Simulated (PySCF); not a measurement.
## Run report: CH5AlO, geometry relaxation

System: CH5AlO.
Method: RKS PBE0-D4/def2-TZVP, density fitting (PySCF 2.14.0).

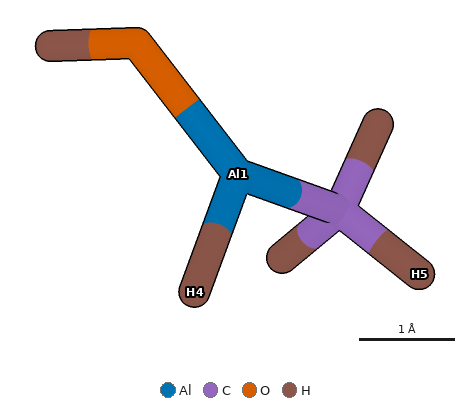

**Figure 1.** The structure as given in the input (stick view, seen at a tilt; atoms are numbered from 1 in the order of the input). Sticks mark near contacts.

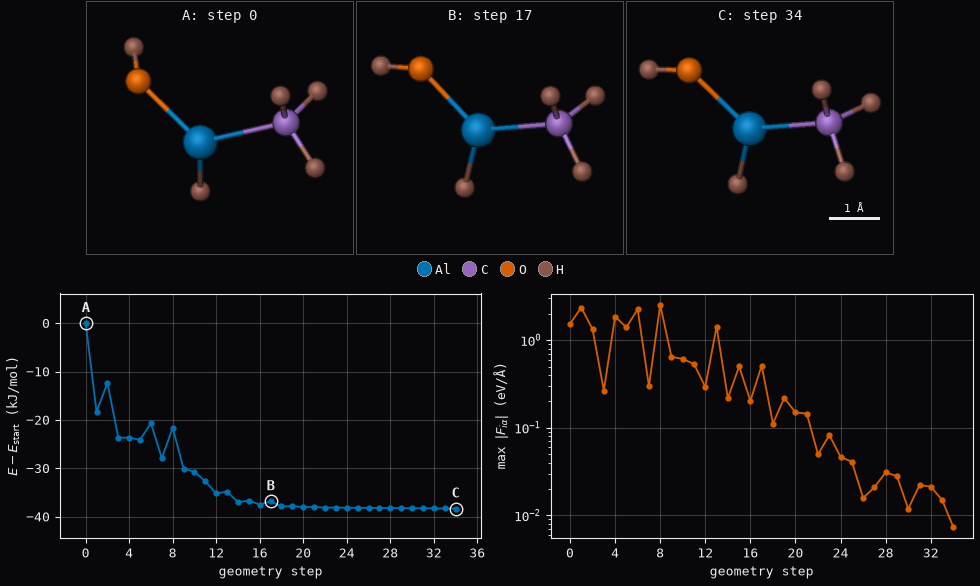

**Figure 2.** Frames of the relaxation (ball-and-stick view, seen at a tilt) above the curves, on which the letters mark them (the first geometry is step 0 here and step 1 in the log).

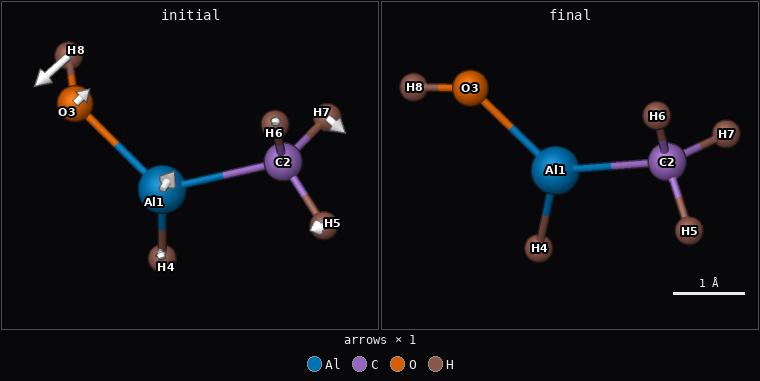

**Figure 3.** Before (left) and after (right) the relaxation, at one scale (ball-and-stick view, seen at a tilt). The white arrows give the displacements, at true length. Over 34 geometry steps the energy falls by 38.3 kJ/mol. The largest force component goes from 1.5 to 0.0074 eV/Å. The largest move after the best rigid fit is that of H8, 0.68 Å. Largest moves by element: H 0.68 Å, Al 0.40 Å, O 0.31 Å, C 0.06 Å. Among the contacts that change: Al1–O3 1.741 → 1.701 Å, Al1–C2 1.967 → 1.941 Å, Al1–H4 1.607 → 1.589 Å. Among the angles that change: C2–Al1–H4 117.9° → 124.3°. (Atoms are counted from 1 in the order of the input.)

The input that produced these results follows, with the program's output.

Input file
```python
import json, numpy as np
from pyscf import gto, scf, dft, mp, cc
EV, BOHR = 27.211386245988, 0.529177210903
mol = gto.M(atom="""
Al -0.502497 0.387455 -0.329787
C -0.906145 -1.463812 0.199876
O 0.346056 0.653943 -1.826445
H -1.522535 1.540848 0.129132
H -1.149011 -1.545083 1.265984
H -0.078723 -2.152445 -0.005710
H -1.775618 -1.851913 -0.341980
H -0.085683 0.754470 -2.670997
""", basis="def2-tzvp", charge=0, spin=0, max_memory=8670, verbose=0)
def mean_field(mol, dm=None):
    mf = dft.RKS(mol, xc="pbe0").density_fit()
    mf.conv_tol = 1e-9; mf.grids.level = 4
    mf.kernel(dm0=dm)
    if not mf.converged: mf = mf.newton().run(mf.mo_coeff, mf.mo_occ)
    assert mf.converged
    return mf
def d4(mol):
    from pyscf.dispersion.dftd4 import DFTD4Dispersion
    real = gto.M(atom=[(mol.atom_pure_symbol(i), mol.atom_coord(i)) for i in range(8)], unit='B', charge=mol.charge, spin=None, basis='def2-svp', verbose=0)
    r = DFTD4Dispersion(real, xc="pbe0", atm=True).get_dispersion(grad=True); return r["energy"], r["gradient"]
def energy_and_gradient(mol, dm=None):
    mf = mean_field(mol, dm); e, g = d4(mol)
    return mf, (mf.e_tot + e) * EV, (mf.nuc_grad_method().kernel()[:8] + g) * EV / BOHR
out = {}
# rational-function steps on a BFGS-updated Hessian; the first Hessian (eV/A^2) comes from GFN2-xTB
H = np.load("h0.npy"); x = mol.atom_coords(unit="A").ravel(); dm = old = None; trust = 0.2; steps = []
for it in range(90):
    mol.set_geom_(x.reshape(-1, 3), unit="A"); mf, e, g = energy_and_gradient(mol, dm); g = g.ravel(); dm = mf.make_rdm1()
    print(f"relax step {it + 1}: E = {e:.6f} eV, largest force component {abs(g).max():.4f} eV/A", flush=True); steps.append([e, x.reshape(-1, 3).tolist(), (-g).reshape(-1, 3).tolist()])
    if abs(g).max() < 0.008: out['converged'] = True; break
    if old is not None:
        s, z = x - old[0], g - old[1]
        if s @ z > 1e-8: H = H + np.outer(z, z) / (s @ z) - np.outer(H @ s, H @ s) / (s @ H @ s)
        trust = max(0.03, trust / 2) if e > old[2] + 1e-4 else min(0.35, trust * 1.3)
    w, V = np.linalg.eigh(H); w = np.maximum(abs(w), 0.08); f = V.T @ g; M = np.diag(np.append(w, 0.0)); M[-1, :-1] = M[:-1, -1] = f
    dx = V @ (-f / (w - np.linalg.eigvalsh(M)[0])); big = np.linalg.norm(dx.reshape(-1, 3), axis=1).max(); dx *= min(1, trust / big)
    old = (x, g, e); x = x + dx
out.update(energy=e, forces=steps[-1][2], positions=steps[-1][1], steps=steps)
out['s2'] = mf.spin_square()[0]; out['nelec'] = mol.nelec
print(f"Total energy {out['energy']:.6f} eV, <S^2> {out['s2']:.4f}")
json.dump(out, open("out.json", "w"), default=float)
```

Command:
```bash
OMP_NUM_THREADS=4 python run.py
```

Output
```
relax step 1: E = -9758.518599 eV, largest force component 1.5358 eV/A
relax step 2: E = -9758.708181 eV, largest force component 2.3516 eV/A
relax step 3: E = -9758.646722 eV, largest force component 1.3323 eV/A
relax step 4: E = -9758.763753 eV, largest force component 0.2662 eV/A
relax step 5: E = -9758.764104 eV, largest force component 1.8590 eV/A
relax step 6: E = -9758.768093 eV, largest force component 1.4002 eV/A
relax step 7: E = -9758.733286 eV, largest force component 2.2499 eV/A
relax step 8: E = -9758.807694 eV, largest force component 0.2989 eV/A
relax step 9: E = -9758.743021 eV, largest force component 2.5412 eV/A
relax step 10: E = -9758.830360 eV, largest force component 0.6438 eV/A
relax step 11: E = -9758.837025 eV, largest force component 0.6112 eV/A
relax step 12: E = -9758.857375 eV, largest force component 0.5331 eV/A
relax step 13: E = -9758.883354 eV, largest force component 0.2921 eV/A
relax step 14: E = -9758.879567 eV, largest force component 1.4265 eV/A
relax step 15: E = -9758.902116 eV, largest force component 0.2174 eV/A
relax step 16: E = -9758.898759 eV, largest force component 0.5020 eV/A
relax step 17: E = -9758.907321 eV, largest force component 0.2027 eV/A
relax step 18: E = -9758.900200 eV, largest force component 0.5123 eV/A
relax step 19: E = -9758.911363 eV, largest force component 0.1117 eV/A
relax step 20: E = -9758.910657 eV, largest force component 0.2185 eV/A
relax step 21: E = -9758.912631 eV, largest force component 0.1499 eV/A
relax step 22: E = -9758.912212 eV, largest force component 0.1449 eV/A
relax step 23: E = -9758.913762 eV, largest force component 0.0498 eV/A
relax step 24: E = -9758.913561 eV, largest force component 0.0827 eV/A
relax step 25: E = -9758.914093 eV, largest force component 0.0465 eV/A
relax step 26: E = -9758.914184 eV, largest force component 0.0409 eV/A
relax step 27: E = -9758.914331 eV, largest force component 0.0158 eV/A
relax step 28: E = -9758.914482 eV, largest force component 0.0210 eV/A
relax step 29: E = -9758.914652 eV, largest force component 0.0310 eV/A
relax step 30: E = -9758.914887 eV, largest force component 0.0281 eV/A
relax step 31: E = -9758.915101 eV, largest force component 0.0119 eV/A
relax step 32: E = -9758.915247 eV, largest force component 0.0222 eV/A
relax step 33: E = -9758.915414 eV, largest force component 0.0213 eV/A
relax step 34: E = -9758.915591 eV, largest force component 0.0151 eV/A
relax step 35: E = -9758.915783 eV, largest force component 0.0074 eV/A
Total energy -9758.915783 eV, <S^2> 0.0000
```

Trajectory as extended XYZ (Å, eV, eV/Å), 13 of the 35 frames kept, from step=1 to step=35
```
8
Properties=species:S:1:pos:R:3:forces:R:3 step=1 energy=-9758.51860
Al   -0.5025    0.3875   -0.3298   -0.9144  -0.2401  -1.5358
C    -0.9061   -1.4638    0.1999    0.6052   0.0400   0.4440
O     0.3461    0.6539   -1.8264   -0.1265  -0.2244   1.0454
H    -1.5225    1.5408    0.1291    0.4629   0.0207   0.2245
H    -1.1490   -1.5451    1.2660    0.0274  -0.0120  -0.0573
H    -0.0787   -2.1524   -0.0057   -0.0611   0.0285   0.0318
H    -1.7756   -1.8519   -0.3420   -0.0122   0.2590  -0.1399
H    -0.0857    0.7545   -2.6710    0.0192   0.1274  -0.0134
8
Properties=species:S:1:pos:R:3:forces:R:3 step=4 energy=-9758.76375
Al   -0.6787    0.3282   -0.4849    0.0058  -0.0339  -0.0007
C    -0.8724   -1.4650    0.2436   -0.0445  -0.0991   0.0197
O     0.2452    0.5612   -1.9015   -0.2662  -0.1996   0.0741
H    -1.4026    1.5794    0.1724    0.0061   0.0213  -0.0229
H    -1.0693   -1.4792    1.3221    0.0278   0.0275  -0.1142
H    -0.0080   -2.1045    0.0373   -0.0540   0.0388   0.0101
H    -1.7413   -1.9396   -0.2430    0.1512   0.0706   0.0830
H    -0.1466    0.8424   -2.7256    0.1737   0.1739  -0.0494
8
Properties=species:S:1:pos:R:3:forces:R:3 step=7 energy=-9758.73329
Al   -0.7097    0.3255   -0.5145   -0.1841   0.2272   0.2606
C    -0.8169   -1.4298    0.2945   -0.0717   0.0196   0.1327
O     0.0766    0.4849   -1.9971    0.7989  -0.7855   2.0257
H    -1.3728    1.6213    0.1554    0.0762  -0.1350  -0.0900
H    -0.9560   -1.4092    1.3797    0.0312   0.0168  -0.0577
H     0.0405   -2.0572    0.0582    0.1262  -0.0762  -0.0124
H    -1.6954   -1.9311   -0.1269   -0.0510  -0.0531  -0.0078
H    -0.2404    0.7151   -2.8220   -0.7251   0.7858  -2.2499
8
Properties=species:S:1:pos:R:3:forces:R:3 step=9 energy=-9758.74302
Al   -0.7470    0.2990   -0.5247    0.0199   0.2540  -0.4194
C    -0.8221   -1.4186    0.3598    0.3793   0.0902  -0.0659
O     0.0595    0.2983   -2.0339   -0.7592   1.3501  -2.1955
H    -1.4426    1.6424   -0.0027    0.0743  -0.1283  -0.0426
H    -0.9812   -1.3697    1.4311   -0.0036   0.0182   0.2621
H     0.0756   -2.0109    0.1535   -0.0663   0.0291   0.0465
H    -1.6611   -1.9600   -0.0666   -0.2750  -0.2241  -0.1276
H    -0.1546    0.8436   -2.8689    0.6306  -1.3893   2.5412
8
Properties=species:S:1:pos:R:3:forces:R:3 step=12 energy=-9758.85737
Al   -0.8114    0.2952   -0.6123    0.2009  -0.5331  -0.0364
C    -0.7564   -1.3633    0.4263   -0.0119   0.0459  -0.1583
O     0.0296    0.2522   -2.0872   -0.1350  -0.0494  -0.2532
H    -1.6151    1.5820   -0.2398   -0.1914   0.2761   0.1123
H    -0.9035   -1.2306    1.4997   -0.0230   0.0238   0.0188
H     0.1713   -1.9272    0.2692   -0.1100   0.1065  -0.0122
H    -1.5790   -2.0000    0.0606    0.1324   0.0771   0.0947
H    -0.2040    0.7245   -2.8872    0.1385   0.0521   0.2336
8
Properties=species:S:1:pos:R:3:forces:R:3 step=15 energy=-9758.90212
Al   -0.8617    0.2125   -0.7262   -0.0014  -0.1259   0.2174
C    -0.7063   -1.2722    0.5302    0.1172   0.0294  -0.1267
O    -0.0747    0.0378   -2.2193   -0.0205   0.0391  -0.1860
H    -1.7283    1.5120   -0.4510   -0.0106   0.0475  -0.0277
H    -0.8257   -0.9961    1.5836   -0.0117  -0.0042  -0.1434
H     0.2350   -1.8205    0.4108   -0.0526   0.0998   0.0293
H    -1.5014   -1.9830    0.2780   -0.0661  -0.0418   0.0943
H    -0.1987    0.6258   -2.9651    0.0463  -0.0434   0.1440
8
Properties=species:S:1:pos:R:3:forces:R:3 step=18 energy=-9758.90020
Al   -0.8770    0.1819   -0.7357   -0.1846   0.0379   0.3675
C    -0.6762   -1.2704    0.5503   -0.0333   0.4361  -0.0665
O    -0.1267    0.0298   -2.2388    0.1768   0.0833  -0.5123
H    -1.7700    1.4717   -0.4897   -0.0077   0.0257   0.0268
H    -0.7623   -0.9599    1.5957    0.0561   0.0468  -0.0806
H     0.2554   -1.8067    0.4071    0.2317  -0.1461   0.0159
H    -1.4844   -1.9718    0.3669   -0.2475  -0.2984  -0.0302
H    -0.2088    0.6563   -2.9624    0.0096  -0.1852   0.2796
8
Properties=species:S:1:pos:R:3:forces:R:3 step=21 energy=-9758.91263
Al   -0.8931    0.1825   -0.7375    0.0000   0.0344  -0.0612
C    -0.6969   -1.2558    0.5463   -0.1499  -0.0351   0.0411
O    -0.0801   -0.0077   -2.2217   -0.0444   0.0877  -0.0410
H    -1.7762    1.4898   -0.5244    0.0235  -0.0327   0.0017
H    -0.7858   -0.9213    1.5833    0.0175   0.0179  -0.0153
H     0.2550   -1.7738    0.4258    0.0647  -0.0417  -0.0041
H    -1.4908   -1.9978    0.3864    0.0627   0.0310   0.0126
H    -0.1639    0.6302   -2.9311    0.0263  -0.0603   0.0675
8
Properties=species:S:1:pos:R:3:forces:R:3 step=24 energy=-9758.91356
Al   -0.8992    0.1796   -0.7354   -0.0165   0.0484  -0.0267
C    -0.6967   -1.2544    0.5526    0.0187  -0.0250  -0.0391
O    -0.0743    0.0055   -2.2124   -0.0045  -0.0083   0.0094
H    -1.7902    1.4824   -0.5232    0.0208  -0.0396   0.0043
H    -0.7874   -0.9060    1.5820    0.0024   0.0327   0.0827
H     0.2638   -1.7641    0.4404   -0.0102   0.0048  -0.0024
H    -1.4789   -2.0054    0.4026   -0.0202  -0.0329  -0.0029
H    -0.1467    0.6466   -2.9167    0.0094   0.0210  -0.0235
8
Properties=species:S:1:pos:R:3:forces:R:3 step=27 energy=-9758.91433
Al   -0.9067    0.1773   -0.7351   -0.0003  -0.0078   0.0063
C    -0.6971   -1.2472    0.5667   -0.0158   0.0102   0.0118
O    -0.0699    0.0148   -2.2066    0.0040   0.0076  -0.0063
H    -1.8094    1.4670   -0.5218   -0.0061   0.0047  -0.0007
H    -0.7706   -0.8789    1.5939    0.0042  -0.0002  -0.0115
H     0.2611   -1.7582    0.4495    0.0138  -0.0127  -0.0010
H    -1.4820   -2.0015    0.4435    0.0003   0.0048  -0.0027
H    -0.1272    0.6633   -2.9064   -0.0008  -0.0059   0.0062
8
Properties=species:S:1:pos:R:3:forces:R:3 step=29 energy=-9758.91465
Al   -0.9174    0.1752   -0.7305   -0.0089   0.0029   0.0012
C    -0.7016   -1.2510    0.5681   -0.0117   0.0162   0.0094
O    -0.0459    0.0408   -2.1846    0.0044  -0.0251   0.0310
H    -1.8552    1.4435   -0.5300    0.0044  -0.0102  -0.0012
H    -0.7592   -0.8799    1.5951    0.0069   0.0033   0.0011
H     0.2515   -1.7687    0.4395    0.0140  -0.0130  -0.0008
H    -1.4942   -1.9989    0.4589   -0.0072  -0.0020  -0.0088
H    -0.1029    0.6912   -2.8814   -0.0034   0.0278  -0.0303
8
Properties=species:S:1:pos:R:3:forces:R:3 step=32 energy=-9758.91525
Al   -0.9320    0.1662   -0.7289    0.0049   0.0075  -0.0143
C    -0.7026   -1.2632    0.5635   -0.0075  -0.0099   0.0132
O    -0.0188    0.0804   -2.1620   -0.0102   0.0058   0.0177
H    -1.9228    1.3952   -0.5395    0.0056  -0.0076  -0.0039
H    -0.7232   -0.8907    1.5922    0.0032  -0.0043  -0.0222
H     0.2349   -1.8030    0.4090   -0.0087   0.0020   0.0011
H    -1.5173   -1.9914    0.4770    0.0128   0.0096   0.0047
H    -0.0835    0.7378   -2.8529   -0.0009  -0.0039   0.0037
8
Properties=species:S:1:pos:R:3:forces:R:3 step=35 energy=-9758.91578
Al   -0.9420    0.1574   -0.7313   -0.0016  -0.0034  -0.0007
C    -0.7077   -1.2751    0.5567   -0.0037   0.0049   0.0023
O     0.0107    0.1117   -2.1394    0.0036  -0.0020   0.0074
H    -1.9706    1.3561   -0.5588   -0.0036   0.0034   0.0002
H    -0.6847   -0.8954    1.5826    0.0014  -0.0025  -0.0061
H     0.2114   -1.8368    0.3757    0.0009  -0.0057   0.0003
H    -1.5429   -1.9821    0.5038    0.0036   0.0024   0.0025
H    -0.0536    0.7748   -2.8244   -0.0001   0.0031  -0.0056
```

Results in brief

```tsv
quantity	value
outcome	converged
total energy	−9758.9158 eV
largest force (length of the vector) at the end	0.008 eV/Å
hardware	4 threads of Intel Xeon @ 2.50GHz, 180 GiB of memory available, shared host
wall time	5.9 min (CPU time 20 min)
peak memory	1.3 GiB
```
